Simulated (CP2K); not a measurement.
**CH3FS (SMILES FCS): a chain of runs**

Wanted: a structure relaxation (PM6), then a short trajectory (PM6) of CH3FS. 

The results are computed with CP2K 2026.2.

## Step 1: Starting point

CH3FS has 6 atoms, charge 0, and is taken as a singlet. As SMILES, `FCS`. The coordinates come from a GFN2-xTB relaxation. This is one conformer, not always the lowest. The run starts from this shape.

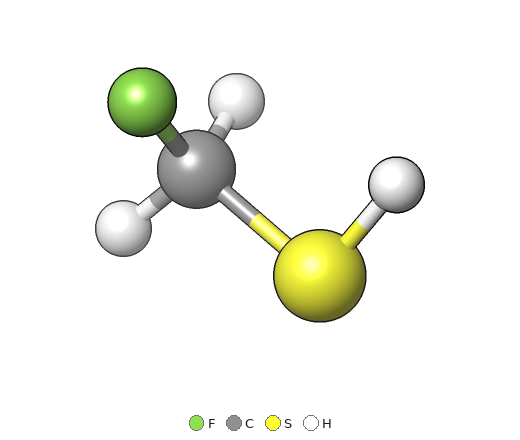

Viewed from a chosen angle; fluorine green, carbon grey, sulfur yellow, hydrogen white.

## Step 2: A geometry optimisation at PM6 (run 1)

gas.inp reads:

```
&FORCE_EVAL
    METHOD Quickstep
    &DFT
        # Quickstep
        &QS
            METHOD PM6
            EPS_DEFAULT 1.0E-10
            &SE
                &COULOMB
                    CUTOFF [angstrom] 50
                    RC_RANGE [angstrom] 0
                &END
                &EXCHANGE
                    CUTOFF [angstrom] 50
                    RC_RANGE [angstrom] 0
                &END
            &END
        &END
        # no periodic images
        &POISSON
            PERIODIC NONE
            POISSON_SOLVER ANALYTIC
        &END
        # self-consistent field
        &SCF
            SCF_GUESS ATOMIC
            EPS_SCF 1.0E-07
            MAX_SCF 100
            ADDED_MOS 2
            &DIAGONALIZATION
                ALGORITHM STANDARD
            &END
            &MIXING
                METHOD DIRECT_P_MIXING
                ALPHA 0.4
            &END
        &END
        &PRINT
            &MOMENTS
                PERIODIC F
                REFERENCE COM
                MAX_MOMENT 1
            &END
            &MULLIKEN OFF
            &END
            &HIRSHFELD OFF
            &END
        &END
    &END
    &SUBSYS
        &CELL
            ABC 11.5 12.5 12.5
            PERIODIC NONE
        &END
        &COORD
            F      0.660330     0.135400    -1.309560
            C     -0.026920    -0.408200    -0.271110
            S     -0.806520     0.866730     0.767160
            H      0.674290    -1.000380     0.321980
            H     -0.832700    -1.023660    -0.676800
            H      0.331510     1.430100     1.168340
        &END
        &TOPOLOGY
            &CENTER_COORDINATES
            &END
        &END
    &END
&END
&MOTION
    &GEO_OPT
        OPTIMIZER BFGS
        MAX_ITER 100
        MAX_FORCE 4.5E-04
        RMS_FORCE 3.0E-04
    &END
    &PRINT
        &TRAJECTORY
            &EACH
                GEO_OPT 1
            &END
        &END
        &FORCES ON
            &EACH
                GEO_OPT 1
            &END
        &END
        &RESTART OFF
        &END
        &RESTART_HISTORY OFF
        &END
    &END
&END
&GLOBAL
    PROJECT_NAME gas
    RUN_TYPE GEO_OPT
    PRINT_LEVEL LOW
&END
```

On the command line:

```sh
$ OMP_NUM_THREADS=1 cp2k.psmp gas.inp > gas.out
```

Standard output:

```text
CP2K| version string:                                       CP2K version 2026.2
[...]
 GLOBAL| Method name                                                        CP2K
[...]
 GLOBAL| Run type                                                        GEO_OPT
[...]
                             - Atoms:                                          6
[...]
                             - Spherical basis functions:                     20
[...]
 Number of electrons:                                                         20
[...]
     1 P_Mix/Diag. 0.40E+00    0.0     0.80284866       -26.1494909380 -2.61E+01
[...]
  *** SCF run converged in    31 steps ***
[...]
 ENERGY| Total FORCE_EVAL ( QS ) energy [hartree]            -29.725050764239320
[...]
 OPT| Step number                                                              0
[...]
 OPT| Total energy [hartree]                                      -29.7250507642
[...]
 OPT| Step number                                                              5
[...]
 OPT| Total energy [hartree]                                      -29.7265734580
[...]
 OPT| Step number                                                              6
[...]
 OPT| Total energy [hartree]                                      -29.7265738018
[...]
 ***                    GEOMETRY OPTIMIZATION COMPLETED                      ***
[...]
    17 DIIS/Diag.  0.11E-06    0.0     0.00000007       -29.7265738018 -8.88E-14
  *** SCF run converged in    17 steps ***
  Core-core repulsion energy [eV]:                            958.61772676370060
  Core Hamiltonian energy [eV]:                             -1309.50616103667926
  Two-electron integral energy [eV]:                         -916.02555237630224
  Electronic energy [eV]:                                   -1767.51893722483010
  Total energy [eV]:                                         -808.90121046112972
  Atomic reference energy [eV]:                               806.73014198410021
  Heat of formation [kcal/mol]:                               -50.06603242758833
[...]
 SE_DIPOLE| Moment [Debye]         -0.62001490       1.03749797      -0.83478647
 SE_DIPOLE| Derivative [a.u.]       0.00000000       0.00000000       0.00000000
 ENERGY| Total FORCE_EVAL ( QS ) energy [hartree]            -29.726573801803671
[...]
```

Wall time 1.2 s (1 thread of Intel Xeon 6975P-C (Granite Rapids), shared host); peak memory 0.19 GiB.

Steps, from the record of the run:

```csv
step,energy from the first frame kept (eV),largest force (eV/Å)
1,0.0000,0.2531
2,-0.0068,0.0876
3,-0.0072,0.0417
4,-0.0074,0.0176
5,-0.0074,0.0160
6,-0.0074,0.0091
7,-0.0074,0.0091
```

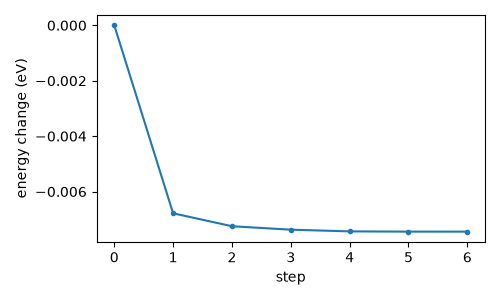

Energy along the run.

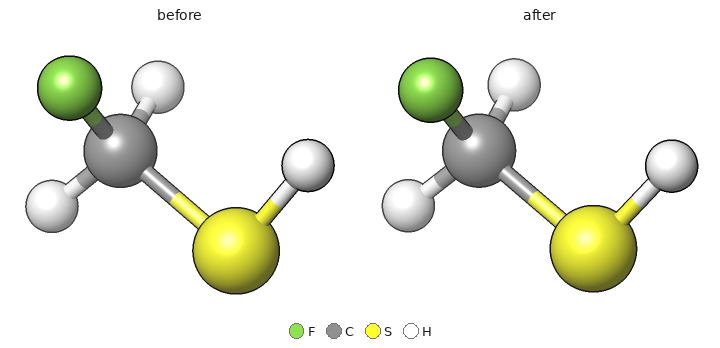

Before and after, at one scale.

After the run. Bond lengths: F1–C2 1.362 Å, C2–S3 1.817 Å, C2–H4 1.104 Å, C2–H5 1.108 Å, S3–H6 1.351 Å. Angles: F1–C2–S3 107.5°, F1–C2–H4 108.1°, F1–C2–H5 108.3°, S3–C2–H4 113.1°, S3–C2–H5 108.8°, C2–S3–H6 99.4°, H4–C2–H5 110.8°.

## Step 3: A short trajectory at PM6 (NVE dynamics) (run 2)

gas.inp reads:

```
&GLOBAL
  PROJECT_NAME gas
  RUN_TYPE MD
  PRINT_LEVEL LOW
  SEED 9724
&END

&FORCE_EVAL
  METHOD Quickstep
  &DFT
    &QS
      METHOD PM6
      EPS_DEFAULT 1.0E-10
      &SE
        &COULOMB
          CUTOFF [angstrom] 50
          RC_RANGE [angstrom] 0
        &END
        &EXCHANGE
          CUTOFF [angstrom] 50
          RC_RANGE [angstrom] 0
        &END
      &END
    &END
    &POISSON
      PERIODIC NONE
      POISSON_SOLVER ANALYTIC
    &END
    &SCF
      SCF_GUESS ATOMIC
      EPS_SCF 1.0E-07
      MAX_SCF 100
      ADDED_MOS 2
      &DIAGONALIZATION
        ALGORITHM STANDARD
      &END
      &MIXING
        METHOD DIRECT_P_MIXING
        ALPHA 0.4
      &END
    &END
    &PRINT
      &MOMENTS
        PERIODIC F
        REFERENCE COM
        MAX_MOMENT 1
      &END
      &MULLIKEN OFF
      &END
      &HIRSHFELD OFF
      &END
    &END
  &END
  &SUBSYS
    &CELL
      ABC 11.5 12.5 12.5
      PERIODIC NONE
    &END
    &COORD
      F      6.467991     6.210372     5.030927
      C      5.796730     5.617762     6.057296
      S      5.042044     6.937498     7.052743
      H      6.514798     5.001593     6.626931
      H      4.991180     4.989091     5.629482
      H      6.162478     7.524355     7.526292
    &END
    &TOPOLOGY
      &CENTER_COORDINATES
      &END
    &END
  &END
&END

&MOTION
  &MD
    ENSEMBLE NVE
    STEPS 80
    TIMESTEP 1
    TEMPERATURE 500
  &END
  &PRINT
    &TRAJECTORY
      &EACH
        MD 1
      &END
    &END
    &FORCES ON
      &EACH
        MD 1
      &END
    &END
    &RESTART OFF
    &END
    &RESTART_HISTORY OFF
    &END
  &END
&END
```

On the command line:

```sh
$ OMP_NUM_THREADS=1 cp2k.psmp -i gas.inp -o gas.out
```

Standard output:

```text
CP2K| version string:                                       CP2K version 2026.2
[...]
 GLOBAL| Method name                                                        CP2K
[...]
 GLOBAL| Run type                                                             MD
[...]
                             - Atoms:                                          6
[...]
                             - Spherical basis functions:                     20
[...]
 Number of electrons:                                                         20
[...]
     1 P_Mix/Diag. 0.40E+00    0.0     0.79233810       -26.1737404702 -2.62E+01
[...]
  *** SCF run converged in    31 steps ***
[...]
 ENERGY| Total FORCE_EVAL ( QS ) energy [hartree]            -29.726573801788845
[...]
 MD| Step number                                                               1
[...]
    35 DIIS/Diag.  0.97E-07    0.0     0.00000010       -29.7229618366 -3.91E-14
  *** SCF run converged in    35 steps ***
  Core-core repulsion energy [eV]:                            964.13288534805167
  Core Hamiltonian energy [eV]:                             -1309.24449852145608
  Two-electron integral energy [eV]:                         -927.38262143085865
  Electronic energy [eV]:                                   -1772.93580923688546
  Total energy [eV]:                                         -808.80292388883379
  Atomic reference energy [eV]:                               806.73014198410021
  Heat of formation [kcal/mol]:                               -47.79949004634686
[...]
 SE_DIPOLE| Moment [Debye]         -1.11474820       0.62238425      -1.08298415
 SE_DIPOLE| Derivative [a.u.]      -0.00018564      -0.00019034       0.00031722
 ENERGY| Total FORCE_EVAL ( QS ) energy [hartree]            -29.722961836575667
[...]
 MD| Temperature [K]                             312.559875           280.252033
[...]
```

It took 3.9 s on 1 thread of Intel Xeon 6975P-C (Granite Rapids), shared host; peak memory 0.19 GiB.

Steps, from the record of the run:

```csv
step,potential energy change (eV),largest force (eV/Å),temperature (K)
0,0.0000,0.0091,500
4,0.1174,1.7492,278
8,0.1789,2.1523,159
12,0.0811,1.2981,344
16,0.0963,1.2875,318
20,0.1376,2.3286,237
24,0.1164,1.5325,278
28,0.1013,1.4471,308
32,0.1257,1.9959,259
36,0.1563,1.8451,203
40,0.0897,1.0460,330
44,0.0789,1.2881,350
48,0.1332,2.4819,247
52,0.1066,1.3914,297
56,0.1062,0.8980,298
60,0.1324,1.8565,248
64,0.1133,1.5917,284
68,0.0992,1.5147,311
72,0.1383,1.2079,237
76,0.1405,1.2770,232
80,0.0983,0.9559,313
```

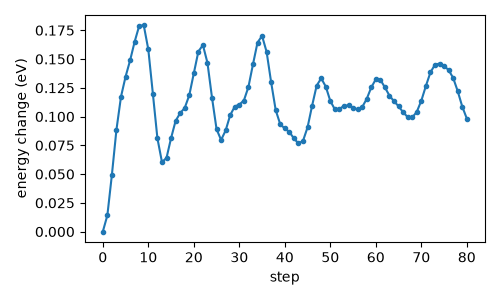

Energy along the run.

## Step 4: Summary of results

```
                                      quantity           value
           run 1, PM6: total energy at the end    -29.72657 Eh
                     run 1, PM6: dipole moment          1.47 D
                 run 1, PM6: heat of formation  -50.1 kcal/mol
run 2, PM6: potential energy of the last frame    -29.72296 Eh
```

What this shows: The optimisation (run 1, PM6) took 6 steps. The run spans only 80 fs, so it is not equilibrated: the temperature averages 283 K over its second half, against 500 K at the start, as kinetic energy flows into the vibrations of a start near a minimum.
